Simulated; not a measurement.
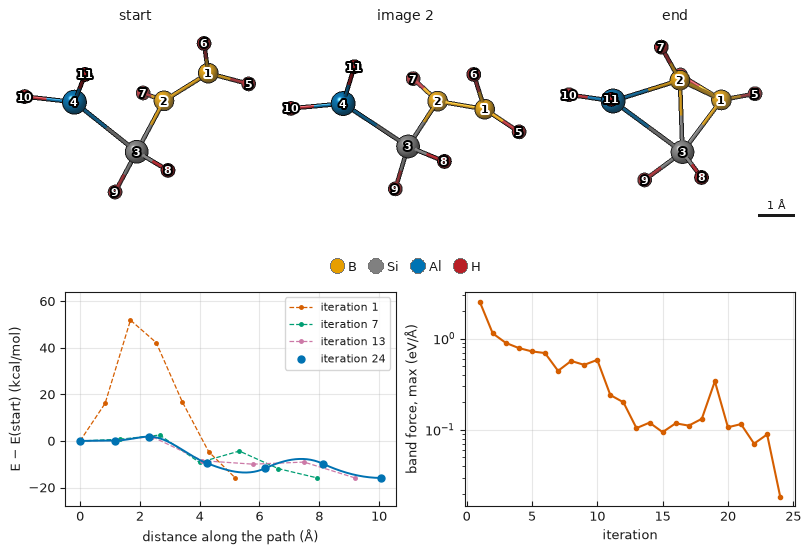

A search for the minimum-energy path of AlB2SiH7 by the nudged elastic band. Images are numbered from 0 (start) to 6 (end). The plot follows the band through its iterations. Style: ball-and-stick. Shown at a tilt.

These are results of an electronic-structure code, RKS revPBE-D4/def2-SVP, not measurements.

The input:
```yaml
crystal:
  periodic: [false, false, false]
  atoms:
    - { symbol: B, position_ang: [-0.829408, 1.98567, 0.020294] }
    - { symbol: B, position_ang: [-0.786667, 0.594661, -0.830105] }
    - { symbol: Si, position_ang: [0.959794, -0.381341, -0.748934] }
    - { symbol: Al, position_ang: [0.309641, -1.87331, 1.124189] }
    - { symbol: H, position_ang: [-0.64408, 3.062495, -0.529451] }
    - { symbol: H, position_ang: [-0.941215, 2.028648, 1.237821] }
    - { symbol: H, position_ang: [-1.682257, 0.020556, -1.424039] }
    - { symbol: H, position_ang: [2.158192, 0.437601, -0.338385] }
    - { symbol: H, position_ang: [1.29148, -1.196746, -1.974603] }
    - { symbol: H, position_ang: [-0.433711, -3.264199, 0.829451] }
    - { symbol: H, position_ang: [0.598221, -1.414036, 2.633752] }
basis:
  gaussian: { orbitals: def2-SVP }
hamiltonian:
  xc: revpbe
  dispersion: d4
neb:
  order_check: false
  images: 5
  f_tol: 0.05
  max_iterations: 60
  initial_path: linear
  final_atoms:
    - { symbol: B, position_ang: [-0.34617563, 1.70633336, -0.62408562] }
    - { symbol: B, position_ang: [-0.63232956, 0.54042582, 0.40072992] }
    - { symbol: Si, position_ang: [1.07148239, 0.29183578, -0.72085704] }
    - { symbol: Al, position_ang: [-0.07723072, -1.52045513, 0.82979245] }
    - { symbol: H, position_ang: [-0.65220794, 2.75339514, -1.13435431] }
    - { symbol: H, position_ang: [-1.3938456, 0.72833815, -0.66797484] }
    - { symbol: H, position_ang: [-1.24095563, 0.10509462, 1.39369156] }
    - { symbol: H, position_ang: [2.37434789, 0.57154887, -0.03605209] }
    - { symbol: H, position_ang: [1.19689497, -0.81748775, -1.73866941] }
    - { symbol: H, position_ang: [-0.94697471, -2.61815955, 0.0640591] }
    - { symbol: H, position_ang: [0.64698454, -1.74087033, 2.23371029] }
```

Command:
```bash
dft run input.yaml --threads 2 --pin off --max-ram 3072MiB --backend cpu --events-out ev --progress --plain --runs-dir out
```

Question: Judge this run.

Answer: The run is converged, with reservations. The band converged in 24 iterations. The largest component of the band force went from 2.5 to 0.019 eV/Å. The climbing image converged on the top of the path. Its curvatures weren't checked. The straight starting path can push atoms close together and costs iterations. The first iteration put the highest image at 51.9 kcal/mol. The energy climbs by 1.9 kcal/mol to image 2 and then falls by 17.7 kcal/mol, so the end point sits at −15.9 kcal/mol. The profile has 2 maxima (images 2, 5) with a dip at image 4 (−11.8 kcal/mol), so the process runs in steps.

The revPBE-D4/def2-SVP path search behind this (11 atoms in its input) needed 1.8 min (wall time) on 2 threads of Intel Xeon 6975P-C (Granite Rapids), with a peak memory of 0.16 GiB. The host was shared, so the time is rough. The program was a development build.
